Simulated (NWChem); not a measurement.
**Single-point calculation of BSiH₄F**

The run: single-point calculation of BSiH₄F. Method and program: revPBE/6-311+G**, RKS (NWChem 7.3.0).

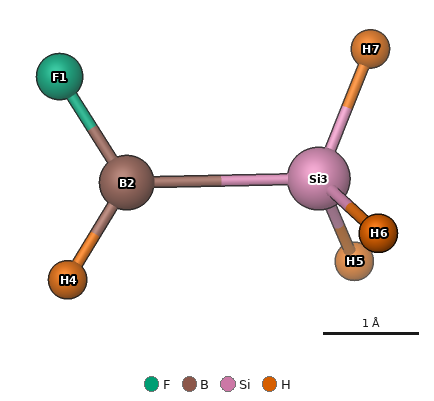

Figure 1. The input geometry (ball-and-stick view, seen at a tilt; atoms are numbered from 1 in the order of the input). Bond lengths as drawn: B–F 1.32 Å, B–H 1.20 Å, B–Si 2.04 Å and H–Si 1.49 Å.

Summary:

- outcome: converged
- total energy: −416.547693 hartree
- hardware: 1 thread of Intel Xeon (Sapphire Rapids), 16 GiB of memory available, shared host
- wall time: 17 s
- peak memory: 0.12 GiB

Input:
```
start calc
memory total 2200 mb
charge 0

geometry units bohr noautosym nocenter noautoz
  F     -2.62320442    -3.00795266     1.09288531
  B     -0.36932807    -2.19007919     0.39784404
  Si     0.25995073     1.54080709    -0.29209497
  H      1.25602537    -3.77026818     0.21510752
  H      1.36884202     1.82218731    -2.86439017
  H      2.16214904     2.48226865     1.55964766
  H     -2.05439686     3.12307478    -0.10898051
end

basis spherical bse
  * library 6-311+G**
end

dft
  xc revpbe cpbe96
  grid fine
  convergence energy 1e-08
  maxiter 100
  mulliken
  print low
end

task dft energy
```

Command:
```bash
nwchem calc.nw > calc.out
```

Log:
```
Northwest Computational Chemistry Package (NWChem) 7.3.0
             --------------------------------------------------------

           Job information
           ---------------

    nwchem branch   = 7.3.0
    use scalapack   = T
    input           = calc.nw
    prefix          = calc.
    data base       = ./calc.db
    status          = startup
    nproc           =        1

           Memory information
           ------------------

    heap     =     72089598 doubles =      550.0 Mbytes
    stack    =     72089595 doubles =      550.0 Mbytes
    global   =    144179200 doubles =     1100.0 Mbytes (distinct from heap & stack)
    total    =    288358393 doubles =     2200.0 Mbytes
    verify   = yes
    hardfail = no

           Directory information
           ---------------------

  0 permanent = .
  0 scratch   = .

                                NWChem Input Module
                                -------------------

                             Geometry "geometry" -> ""
                             -------------------------

 Output coordinates in a.u. (scale by  1.000000000 to convert to a.u.)

  No.       Tag          Charge          X              Y              Z
 ---- ---------------- ---------- -------------- -------------- --------------
    1 F                    9.0000    -2.62320442    -3.00795266     1.09288531
    2 B                    5.0000    -0.36932807    -2.19007919     0.39784404
    3 Si                  14.0000     0.25995073     1.54080709    -0.29209497
    4 H                    1.0000     1.25602537    -3.77026818     0.21510752
    5 H                    1.0000     1.36884202     1.82218731    -2.86439017
    6 H                    1.0000     2.16214904     2.48226865     1.55964766
    7 H                    1.0000    -2.05439686     3.12307478    -0.10898051

      Atomic Mass
      -----------

      F                 18.998400
      B                 11.009310
      Si                27.976930
      H                  1.007825

 Effective nuclear repulsion energy (a.u.)      88.5225407364

            Nuclear Dipole moment (a.u.)
            ----------------------------
        X                 Y               Z
 ---------------- ---------------- ----------------
   -19.0835503400   -12.7934080700     6.5372429100

            XYZ format geometry
            -------------------
     7
 geometry
 F                    -1.38814010    -1.59174011     0.57833004
 B                    -0.19544001    -1.15894008     0.21053001
 Si                    0.13756001     0.81536006    -0.15457001
 H                     0.66466005    -1.99514014     0.11383001
 H                     0.72436005     0.96426007    -1.51577011
 H                     1.14416008     1.31356010     0.82533006
 H                    -1.08714008     1.65266012    -0.05767001

 ==============================================================================
                                internuclear distances
 ------------------------------------------------------------------------------
       center one      |      center two      | atomic units |       a.u.
 ------------------------------------------------------------------------------
    2 B                |   1 F                |     2.49639  |     2.49639
    3 Si               |   2 B                |     3.84597  |     3.84597
    4 H                |   2 B                |     2.27424  |     2.27424
    5 H                |   3 Si               |     2.81523  |     2.81523
    6 H                |   3 Si               |     2.81668  |     2.81668
    7 H                |   3 Si               |     2.80950  |     2.80950
 ------------------------------------------------------------------------------
                         number of included internuclear distances:          6
 ==============================================================================

 ==============================================================================
                                 internuclear angles
 ------------------------------------------------------------------------------
        center 1       |       center 2       |       center 3       |  degrees
 ------------------------------------------------------------------------------
    1 F                |   2 B                |   3 Si               |   121.03
    1 F                |   2 B                |   4 H                |   116.10
    3 Si               |   2 B                |   4 H                |   122.87
    2 B                |   3 Si               |   5 H                |   108.98
    2 B                |   3 Si               |   6 H                |   108.47
    2 B                |   3 Si               |   7 H                |   113.57
    5 H                |   3 Si               |   6 H                |   107.53
    5 H                |   3 Si               |   7 H                |   109.13
    6 H                |   3 Si               |   7 H                |   108.98
 ------------------------------------------------------------------------------
                            number of included internuclear angles:          9
 ==============================================================================

 Summary of "ao basis" -> "" (spherical)
 ------------------------------------------------------------------------------
       Tag                 Description            Shells   Functions and Types
 ---------------- ------------------------------  ------  ---------------------
 *                         6-311+G**                  on all atoms

  pbe96 is a nonlocal functional; adding pw91lda local functional.

                                 NWChem DFT Module
                                 -----------------

                      Basis "ao basis" -> "ao basis" (spherical)
                      -----
  [basis functions not shown]

 Summary of "ao basis" -> "ao basis" (spherical)
 ------------------------------------------------------------------------------
       Tag                 Description            Shells   Functions and Types
 ---------------- ------------------------------  ------  ---------------------
 F                         6-311+G**                10       22   5s4p1d
 B                         6-311+G**                10       22   5s4p1d
 Si                        6-311+G**                14       30   7s6p1d
 H                         6-311+G**                 4        6   3s1p

  Caching 1-el integrals
   Time after variat. SCF:      0.3

     ---------------------------------------------
      Total Density - Mulliken Population Analysis
     ---------------------------------------------

    Atom       Charge   Shell Charges
 -----------   ------   -------------------------------------------------------
    1 F    9     9.24   1.08  0.92  1.20  1.10  2.55  0.83  1.68 -0.14  0.01  0.00
    2 B    5     4.76   1.13  0.86  0.30  0.72  0.71  0.57  0.37 -0.03  0.01  0.11
    3 Si  14    13.72   0.79  1.18  0.97  1.02  0.83  0.52  1.95  3.94  0.57  1.47  0.32  0.04  0.03  0.07
    4 H    1     1.03   0.25  0.57  0.20  0.01
    5 H    1     1.08   0.22  0.56  0.28  0.01
    6 H    1     1.08   0.22  0.56  0.28  0.01
    7 H    1     1.09   0.23  0.57  0.28  0.01
   Time prior to 1st pass:      0.3

           Memory utilization after 1st SCF pass:
           Heap Space remaining (MW):       36.81            36809886
          Stack Space remaining (MW):       72.09            72088876

   convergence    iter        energy       DeltaE   RMS-Dens  Diis-err    time
 ---------------- ----- ----------------- --------- --------- ---------  ------
 d= 0,ls=0.0,diis     1   -416.4804443416 -5.05D+02  9.94D-03  1.01D+00     1.8
 d= 0,ls=0.0,diis     2   -416.3141637670  1.66D-01  7.51D-03  2.62D+00     3.2
 d= 0,ls=0.0,diis     3   -416.5334046990 -2.19D-01  1.58D-03  1.99D-01     4.5
 d= 0,ls=0.0,diis     4   -416.5464729344 -1.31D-02  9.32D-04  7.93D-03     5.9
 d= 0,ls=0.0,diis     5   -416.5475581396 -1.09D-03  3.42D-04  7.04D-04     7.3
  Resetting Diis
 d= 0,ls=0.0,diis     6   -416.5476879779 -1.30D-04  6.83D-05  3.00D-05     8.7
 d= 0,ls=0.0,diis     7   -416.5476929094 -4.93D-06  2.11D-05  2.29D-06    10.1
 d= 0,ls=0.0,diis     8   -416.5476925831  3.26D-07  1.05D-05  6.78D-06    11.5
 d= 0,ls=0.0,diis     9   -416.5476931259 -5.43D-07  3.11D-06  2.32D-07    13.0
 d= 0,ls=0.0,diis    10   -416.5476931483 -2.24D-08  3.78D-07  2.89D-09    14.4
 d= 0,ls=0.0,diis    11   -416.5476931486 -3.06D-10  9.69D-08  1.23D-10    15.8

         Total DFT energy =     -416.547693148647
      One electron energy =     -751.941506586766
           Coulomb energy =      283.689542016682
    Exchange-Corr. energy =      -36.818269314924
 Nuclear repulsion energy =       88.522540736360

 Numeric. integr. density =       32.000000201637

     Total iterative time =     15.5s

     ---------------------------------------------
      Total Density - Mulliken Population Analysis
     ---------------------------------------------

    Atom       Charge   Shell Charges
 -----------   ------   -------------------------------------------------------
    1 F    9     8.97   1.08  0.91  1.18  1.09  2.36  0.85  1.58 -0.13  0.05  0.00
    2 B    5     5.13   1.13  0.85  0.44  0.70  0.94  0.54  0.38 -0.00  0.01  0.13
    3 Si  14    13.71   0.79  1.18  0.95  1.04  0.84  0.52  1.98  3.89  0.68  1.52  0.15  0.04  0.05  0.09
    4 H    1     0.97   0.27  0.55  0.14  0.01
    5 H    1     1.07   0.25  0.57  0.24  0.01
    6 H    1     1.07   0.25  0.57  0.24  0.01
    7 H    1     1.07   0.25  0.57  0.24  0.01

     -------------------------------------------
      Total Density - Lowdin Population Analysis
     -------------------------------------------

    Atom       Charge   Shell Charges
 -----------   ------   -------------------------------------------------------
    1 F    9     9.04   1.03  0.96  1.19  0.93  2.29  0.61  1.52  0.15  0.37  0.01
    2 B    5     5.14   1.07  0.90  0.43  0.46  0.99  0.28  0.52  0.07  0.09  0.32
    3 Si  14    13.62   0.90  1.08  0.94  1.01  0.53  0.36  2.17  3.53  0.86  1.31  0.56  0.09  0.17  0.12
    4 H    1     0.99   0.26  0.47  0.23  0.03
    5 H    1     1.07   0.26  0.50  0.28  0.03
    6 H    1     1.06   0.26  0.50  0.28  0.03
    7 H    1     1.07   0.26  0.51  0.28  0.03

 Task  times  cpu:       15.8s     wall:       15.8s
 Total times  cpu:       15.8s     wall:       15.8s
```

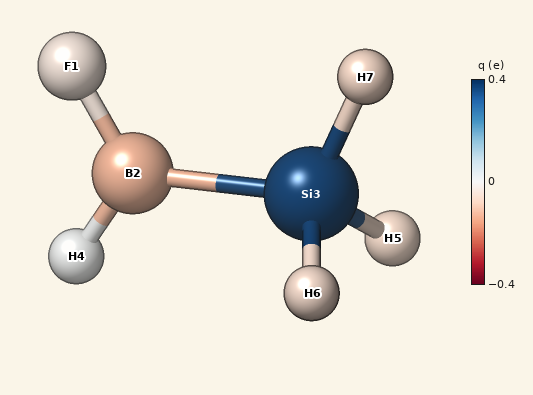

Figure 2. Löwdin charges, as the colour of each atom (ball-and-stick view, seen at a tilt; atoms are numbered from 1 in the order of the input). By element: F −0.04, B −0.14, Si +0.38 and H −0.07 to +0.01 e.
